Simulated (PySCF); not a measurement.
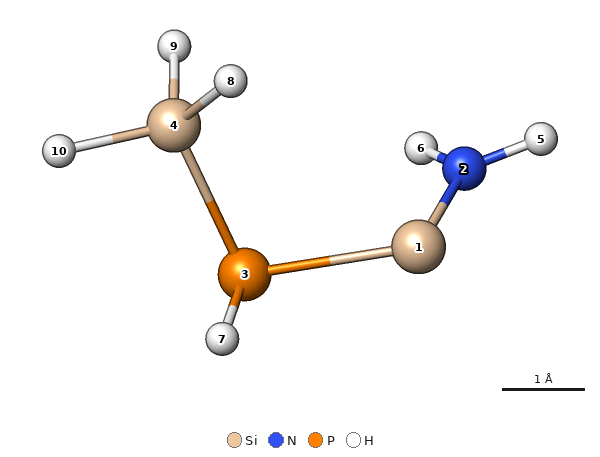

Figure 1. The input geometry (ball-and-stick view, seen at a tilt; atoms are numbered from 1 in the order of the input). Bond lengths as drawn: H–N 1.00 to 1.01 Å, H–P 1.38 Å, H–Si 1.44 to 1.50 Å, N–Si 1.69 Å and P–Si 2.18 to 2.27 Å.

Geometry relaxation, with input and output: Si2PNH6

The run: geometry relaxation of Si2PNH6, SMILES N[Si]P[SiH3]. Method and program: PBE0-D3(BJ)/def2-SVP geometry optimisation, gas phase (PySCF 2.14.0).

### The input
```
{"job": {"xc": "PBE0", "basis": "def2-SVP", "d3": "d3bj", "grid": 2, "kind": "geom", "shake": 0.01}, "charge": 0, "multiplicity": 1}
Si     1.377336     0.937267     0.737523
N      2.238203    -0.001452    -0.375601
P     -0.268310    -0.512498     1.310637
Si    -1.640398    -0.099580    -0.336113
H      3.062436     0.324396    -0.863874
H      2.029001    -0.951818    -0.608874
H     -0.822348     0.375338     2.205166
H     -1.534300     1.260825    -0.886669
H     -1.370128    -1.060972    -1.369322
H     -3.029939    -0.297089     0.188601
```

The first line tells a small driver script what to run in PySCF; the rest is the geometry in Å.

Machine: 1 CPU thread, shared host.

Launched with:
```bash
OMP_NUM_THREADS=1 python <driver script> task.json out
```

### The program's output
```
step   0  E = -977.93507819  max force = 0.025837
step   1  E = -977.94112037  max force = 0.007790
step   2  E = -977.94172812  max force = 0.002837
step   3  E = -977.94195418  max force = 0.001170
step   4  E = -977.94199441  max force = 0.000361
step   5  E = -977.94200585  max force = 0.000268
optimisation converged
```

### Trajectory as extended XYZ (Å, eV, eV/Å), 6 frames, from step=0 to step=5
```
10
Properties=species:S:1:pos:R:3:forces:R:3 step=0 energy=-26610.96892
Si    1.3773    0.9373    0.7375    0.0572   1.0564   0.4973
N     2.2382   -0.0014   -0.3756    0.1750  -0.1164  -0.2818
P    -0.2683   -0.5125    1.3106    0.9804  -1.3286   0.1209
Si   -1.6404   -0.0996   -0.3361   -0.8610   0.4585   0.4664
H     3.0624    0.3244   -0.8639    0.0940   0.1655  -0.0086
H     2.0290   -0.9518   -0.6089   -0.1151  -0.7595  -0.2615
H    -0.8224    0.3753    2.2052   -0.5575   0.7631   0.7212
H    -1.5343    1.2608   -0.8867    0.0052   0.4555  -0.2655
H    -1.3701   -1.0610   -1.3693    0.2006  -0.7171  -0.8869
H    -3.0299   -0.2971    0.1886    0.0213   0.0227  -0.1013
10
Properties=species:S:1:pos:R:3:forces:R:3 step=1 energy=-26611.13333
Si    1.4059    0.9841    0.7700    0.0161   0.0795   0.0480
N     2.1460   -0.0237   -0.4046    0.0784   0.0063  -0.0963
P    -0.2126   -0.5244    1.3938    0.1193  -0.0120   0.4006
Si   -1.5801   -0.0973   -0.3189   -0.2335   0.1581  -0.0628
H     2.9458    0.3093   -0.9347   -0.0057  -0.0202  -0.0345
H     1.9105   -0.9831   -0.6406   -0.0118  -0.0392  -0.0254
H    -0.8365    0.3930    2.3008   -0.0492  -0.0879  -0.0915
H    -1.4731    1.2823   -0.8932    0.0266   0.0262   0.0019
H    -1.2747   -1.0634   -1.4038    0.0692  -0.1115  -0.1269
H    -2.9894   -0.3024    0.1328   -0.0094   0.0006  -0.0131
10
Properties=species:S:1:pos:R:3:forces:R:3 step=2 energy=-26611.14987
Si    1.4241    0.9671    0.8169    0.0244   0.0440   0.0053
N     2.0977   -0.0180   -0.4219   -0.0270  -0.0445  -0.0412
P    -0.2178   -0.5197    1.4558    0.0605  -0.0299   0.1459
Si   -1.5376   -0.1015   -0.3131   -0.0616   0.0278  -0.0817
H     2.8761    0.3084   -0.9870   -0.0052   0.0206   0.0183
H     1.8220   -0.9615   -0.6818   -0.0108  -0.0087  -0.0113
H    -0.8761    0.4042    2.3247   -0.0112  -0.0067  -0.0251
H    -1.3958    1.2744   -0.8924    0.0099  -0.0003   0.0118
H    -1.1861   -1.0825   -1.3833    0.0155  -0.0012  -0.0112
H    -2.9650   -0.2965    0.0837    0.0055  -0.0009  -0.0108
10
Properties=species:S:1:pos:R:3:forces:R:3 step=3 energy=-26611.15602
Si    1.4490    0.9381    0.8818   -0.0285  -0.0485  -0.0104
N     1.9921   -0.0158   -0.4465   -0.0200   0.0268   0.0233
P    -0.2201   -0.5144    1.5394   -0.0151  -0.0080  -0.0575
Si   -1.4561   -0.1121   -0.3092    0.0602  -0.0326  -0.0012
H     2.7502    0.3152   -1.0355    0.0047  -0.0322  -0.0164
H     1.6472   -0.9240   -0.7493    0.0378   0.0282  -0.0026
H    -0.9087    0.4305    2.3565   -0.0002   0.0386   0.0240
H    -1.2631    1.2566   -0.8909   -0.0138  -0.0084   0.0092
H    -1.0437   -1.1086   -1.3494   -0.0235   0.0462   0.0421
H    -2.9053   -0.2913    0.0046   -0.0015  -0.0100  -0.0105
10
Properties=species:S:1:pos:R:3:forces:R:3 step=4 energy=-26611.15712
Si    1.4411    0.9430    0.8667    0.0017  -0.0087  -0.0071
N     2.0135   -0.0172   -0.4437   -0.0186   0.0027   0.0068
P    -0.2216   -0.5142    1.5252   -0.0118  -0.0088  -0.0068
Si   -1.4726   -0.1092   -0.3086    0.0184  -0.0064   0.0017
H     2.7777    0.3084   -1.0280    0.0025   0.0028   0.0031
H     1.6867   -0.9345   -0.7366    0.0045  -0.0037  -0.0032
H    -0.9031    0.4303    2.3516    0.0107   0.0154  -0.0007
H    -1.2953    1.2632   -0.8851   -0.0055   0.0039   0.0061
H    -1.0669   -1.0959   -1.3560   -0.0001   0.0084   0.0049
H    -2.9181   -0.2994    0.0161   -0.0018  -0.0057  -0.0048
10
Properties=species:S:1:pos:R:3:forces:R:3 step=5 energy=-26611.15743
Si    1.4404    0.9406    0.8659    0.0050  -0.0017  -0.0048
N     2.0093   -0.0196   -0.4457   -0.0057   0.0020   0.0028
P    -0.2230   -0.5130    1.5282   -0.0138  -0.0068   0.0040
Si   -1.4704   -0.1085   -0.3074    0.0041   0.0024   0.0049
H     2.7741    0.3056   -1.0296    0.0012   0.0032   0.0027
H     1.6840   -0.9375   -0.7381   -0.0019  -0.0050  -0.0022
H    -0.9013    0.4366    2.3521    0.0112   0.0071  -0.0049
H    -1.2977    1.2665   -0.8788   -0.0043   0.0045   0.0044
H    -1.0575   -1.0899   -1.3558    0.0047  -0.0012  -0.0043
H    -2.9164   -0.3064    0.0107   -0.0004  -0.0045  -0.0026
```

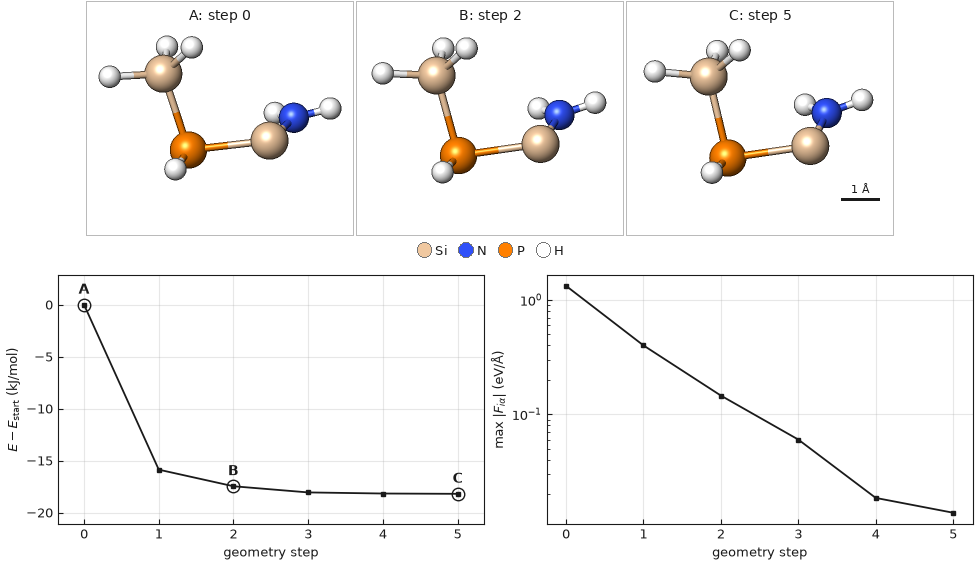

Figure 2. Frames of the relaxation (ball-and-stick view, seen at a tilt) above the curves, on which the letters mark them (steps are counted from 0).

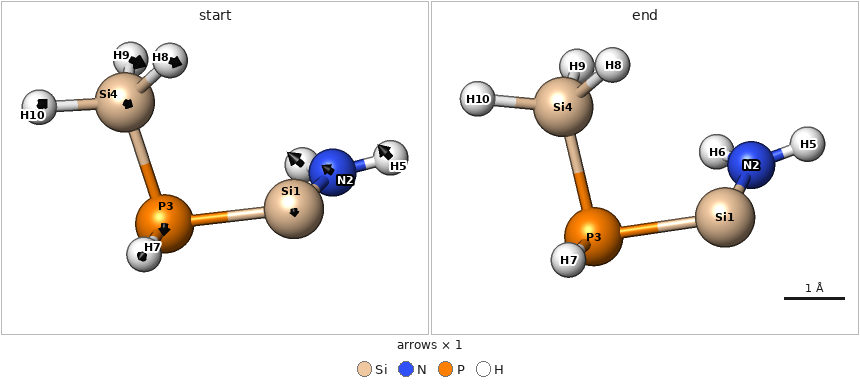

Figure 3. Before (left) and after (right) the relaxation, at one scale (ball-and-stick view, seen at a tilt). The black arrows give the displacements, at true length. The atom that moves furthest after the best rigid fit is H6 (0.36 Å). By element the largest moves are H 0.36 Å, N 0.23 Å, P 0.22 Å, Si 0.17 Å. Among the contacts that change: P3–Si4 2.183 → 2.256 Å, Si4–H9 1.437 → 1.494 Å, P3–H7 1.377 → 1.428 Å, Si1–P3 2.267 → 2.306 Å. Among the angles that change: Si1–P3–Si4 98.3° → 93.0°, N2–Si1–P3 100.4° → 96.1°, Si1–N2–H5 123.6° → 120.5°. The energy falls by 18.2 kJ/mol in 5 geometry steps. Largest force component: 1.3 eV/Å at the start, 0.014 eV/Å at the end. (Atoms are counted from 1 in the order of the input.)

### Key numbers

```tsv
quantity	value
outcome	converged
total energy	−977.942006 hartree
dipole moment	1.99 D
point group	C1
wall time	26 s
peak memory	0.5 GiB
```

Hardware: one thread of Arm Neoverse V2. The machine was shared with other jobs.
